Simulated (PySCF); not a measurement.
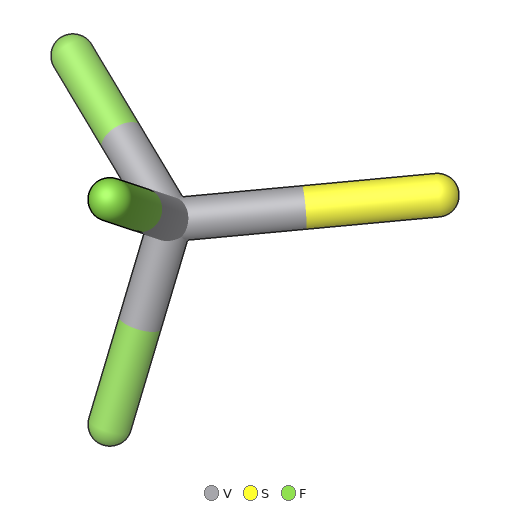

Figure made from data computed with PySCF.

Stick drawing of a structure. Every bond is drawn as one stick, whatever its order.

Charge 0, singlet.

Identify the structure.

The molecule is VSF₃. The point group is C3v. Coordination: 1 V tetrahedral.

The search tried a few shapes and spins; others may lie lower.

Cost: the PySCF run behind this (5 atoms in its input) needed 79 s (wall time) on 4 threads (processor not recorded).
